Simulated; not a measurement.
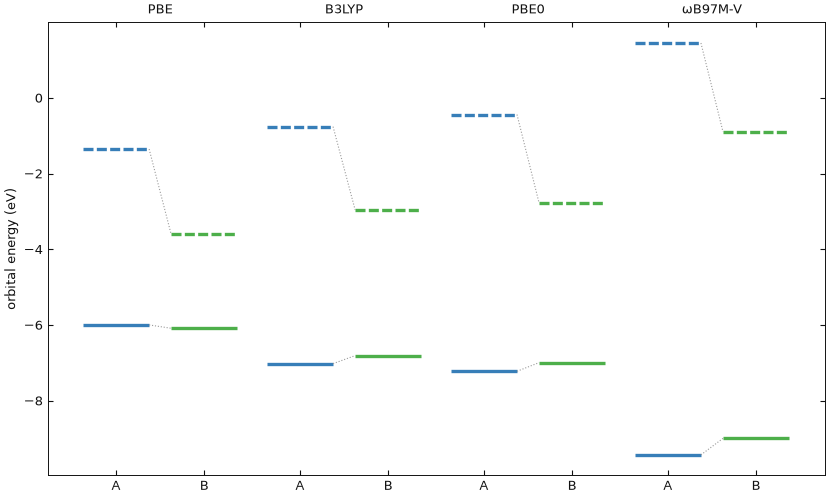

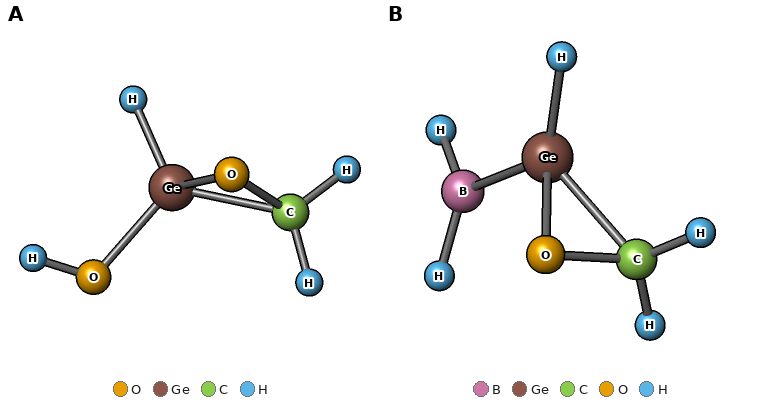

One change: A, CH₄GeO₂ (SMILES [OH][Ge@@H]1[CH2][O]1), becomes B, CH₅BGeO (SMILES [BH2][Ge@@H]1[CH2][O]1). OH on Ge is replaced by BH₂. HOMO (solid) and LUMO (dashed) computed in def2-TZVPP at PBE0-D4/def2-TZVP geometries, both minima by their frequencies, gas phase. Empty levels above zero depend strongly on the basis.

What does the change do to HOMO and LUMO?

PBE: the HOMO falls by 0.09 eV, the LUMO falls by 2.26 eV, and the separation goes from 4.65 to 2.48 eV. B3LYP: the HOMO rises by 0.21 eV, the LUMO falls by 2.20 eV, and the separation goes from 6.26 to 3.85 eV. PBE0: the HOMO rises by 0.23 eV, the LUMO falls by 2.34 eV, and the separation goes from 6.78 to 4.22 eV. ωB97M-V: the HOMO rises by 0.44 eV, the LUMO falls by 2.35 eV, and the separation goes from 10.88 to 8.10 eV.

Do the functionals agree on the effect?

Not on every direction; the HOMO shift lies between −0.09 and 0.44 eV and the LUMO shift between −2.35 and −2.20 eV, while the separations themselves differ by up to 6.2 eV between functionals.
